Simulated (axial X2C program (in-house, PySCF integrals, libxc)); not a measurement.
# Linear BrPBr at several levels

Aim: the two bond lengths and stretching wavenumbers of linear BrPBr, with and without spin–orbit coupling, at PBE0, HF, r2SCAN, MP2.

The runs use an in-house X2C program for linear molecules on PySCF integrals; all-electron X2C, two-component (2c) or spin-free, Br dyall-av3z, P dyall-v3z.

All values are calculated.

2 further runs of the same task are left out: 2 set aside as unsound or not needed.

### Step 1. Set-up

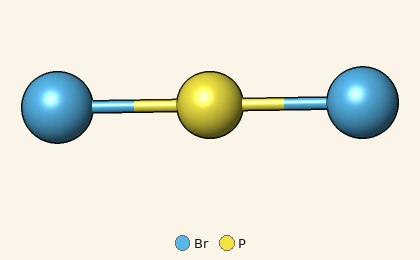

The atoms on one line, bonds 2.250 and 2.250 Å (bromine blue, phosphorus yellow).

Input file task.json:

```json
{"zs": [35, 15, 35], "q": 0, "bas": ["dyall-av3z", "dyall-v3z", "dyall-av3z"], "r0": [2.25, 2.25], "symm": 1, "scan": ["PBE0", "HF", "r2SCAN"], "levels": ["PBE0", "HF", "BHandHLYP"], "nst": 2}
```

Keys: zs atomic numbers; q charge; bas basis sets; r0 starting distance in Å; symm equal bonds; scan levels of the two-bond scan; levels methods; nst determinants followed.

The run is started by

```bash
python solin.py task.json out
```

Masses Br 78.918, P 30.974, Br 78.918 u.

### Step 2. Scan at PBE0, 2c

State: Ω = 1/2 (beyond evenly filled blocks: ω = 1/2). Energies above the lowest point, from the job's result record:

```
r(Br–P) (Å)  r(P–Br) (Å)  E (meV)
     2.2737       2.2737    39.51
     2.2737       2.3320    13.82
     2.2737       2.3903    17.45
     2.3320       2.2737    13.82
     2.3320       2.3320     0.00
     2.3320       2.3903    14.80
     2.3320       2.4486    51.65
     2.3903       2.2737    17.45
     2.3903       2.3320    14.80
     2.3903       2.3903    40.14
     2.4486       2.3320    51.65
     2.4486       2.4486   143.03
```

A quadratic surface with cubic terms in each bond gives the minimum at 2.330 and 2.330 Å, force constants 1.34, 1.34 and coupling 0.50 mdyn/Å.

### Step 3. Scan at HF, 2c

State: Ω = 1/2 (beyond evenly filled blocks: ω = 1/2). Energies above the lowest point, from the job's result record:

```
r(Br–P) (Å)  r(P–Br) (Å)  E (meV)
     2.2737       2.2737    89.64
     2.2737       2.3320    39.13
     2.2737       2.3903    17.54
     2.3320       2.2737    39.13
     2.3320       2.3320     5.50
     2.3320       2.3903     0.00
     2.3320       2.4486    15.91
     2.3903       2.2737    17.54
     2.3903       2.3320     0.00
     2.3903       2.3903     9.88
     2.4486       2.3320    15.91
     2.4486       2.4486    85.62
```

A quadratic surface with cubic terms in each bond gives the minimum at 2.358 and 2.358 Å, force constants 1.17, 1.17 and coupling 0.73 mdyn/Å.

### Step 4. Scan at r2SCAN, 2c

State: Ω = 1/2 (beyond evenly filled blocks: ω = 1/2). Energies above the lowest point, from the job's result record:

```
r(Br–P) (Å)  r(P–Br) (Å)  E (meV)
     2.2737       2.2737    67.39
     2.2737       2.3320    27.88
     2.2737       2.3903    17.37
     2.3320       2.2737    27.88
     2.3320       2.3320     0.00
     2.3320       2.3903     0.42
     2.3320       2.4486    22.61
     2.3903       2.2737    17.37
     2.3903       2.3320     0.42
     2.3903       2.3903    11.13
     2.4486       2.3320    22.61
     2.4486       2.4486    83.86
```

A quadratic surface with cubic terms in each bond gives the minimum at 2.352 and 2.352 Å, force constants 1.21, 1.21 and coupling 0.48 mdyn/Å.

### Step 5. Comparison

| level | r(Br–P) (Å) | r(P–Br) (Å) | lower stretch (cm⁻¹) | upper stretch (cm⁻¹) |
| --- | --- | --- | --- | --- |
| PBE0, 2c | 2.330 | 2.330 | 198.7 | 332.5 |
| HF, 2c | 2.358 | 2.358 | 202.0 | 240.9 |
| r2SCAN, 2c | 2.352 | 2.352 | 190.9 | 308.6 |
| PBE0, spin-free | 2.328 | 2.328 | 199.7 | 337.4 |
| HF, spin-free | 2.357 | 2.357 | 202.9 | 254.1 |
| r2SCAN, spin-free | 2.350 | 2.350 | 192.2 | 314.1 |
| MP2, spin-free | 2.319 | 2.319 | 202.4 | 369.9 |

Scans not shown above were run alike.

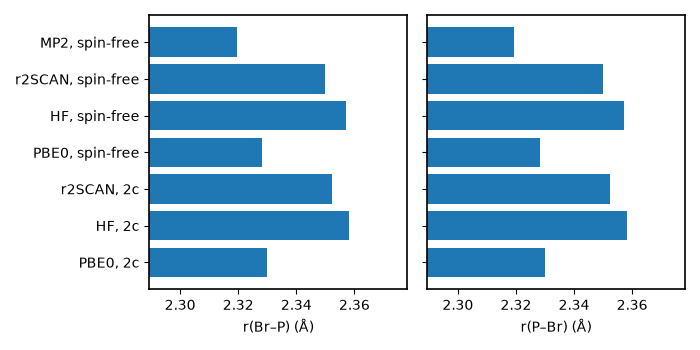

The two bond lengths by level.

**Reading.** Over the levels the Br–P bond spans 2.319 to 2.358 Å and the P–Br bond 2.319 to 2.358 Å. At PBE0 going from spin-free to two-component moves the bonds by +0.002 and +0.002 Å. Each state is one determinant, the lowest of a limited PBE0 search; the stretches come from a fit to few points and are good to some per cent at best. The upper stretch spreads by more than a fifth over the levels, so it depends strongly on the method. The stretches are sorted by size, and where the two bonds are alike the symmetric and antisymmetric modes can swap order between levels. MP2 freezes inner shells (threshold -2 hartree). The molecule was held linear; bending was not examined, so a bent shape may lie lower. Note: functional without a current term on a determinant with orbital currents, of the molecule or an atom.

Cost: 10 timed runs behind this (inputs of 3 atoms) took 8.4 to 16 s of wall time each (median 16 s), on one thread of Arm Neoverse N1. The hosts were shared with other jobs, which can slow a run.
